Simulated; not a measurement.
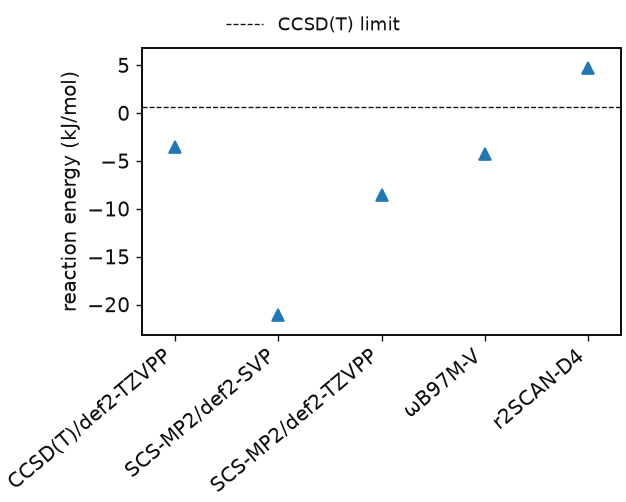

Electronic reaction energy of GeSi₂H₈O ([OH][GeH2][SiH2][SiH3]) + H₂ ([H][H]) → GeH₄O ([OH][GeH3]) + Si₂H₆ ([SiH3][SiH3]) (SMILES in brackets) at several levels (functionals in def2-TZVPP unless a basis is named), isolated molecules at PBE0-D4 triple-zeta geometries, minima by their frequencies, no zero-point or thermal terms. The line is frozen-core CCSD(T) at the basis limit (MP2 extrapolated from triple and quadruple zeta, plus CCSD(T) less MP2 in a smaller set). The distance of CCSD(T)/def2-TZVPP, SCS-MP2/def2-SVP and SCS-MP2/def2-TZVPP to the limit includes basis error. The limit lies 4.2 kJ/mol from CCSD(T)/def2-TZVPP, so the line itself is uncertain by a part of that.

> What do zero-point energy and temperature add?

Zero-point change 10.8 kJ/mol; at 298.15 K and 1 bar the CCSD(T) limit plus thermal terms gives an enthalpy of reaction of 5.1 and a free energy of 0.7 kJ/mol (harmonic PBE0-D4 modes, ideal gas).

> Which level comes closest to the line (CCSD(T) limit), and which misses most?

Closest r2SCAN-D4 (4.7 kJ/mol) and CCSD(T)/def2-TZVPP (−3.5 kJ/mol), against 0.6 kJ/mol; farthest SCS-MP2/def2-SVP (−21.1 kJ/mol).

Known limits of this run: no scalar relativity up to krypton; outer-core shells are correlated without core-valence functions, which makes the correlated values less sure; one conformer of each flexible molecule.
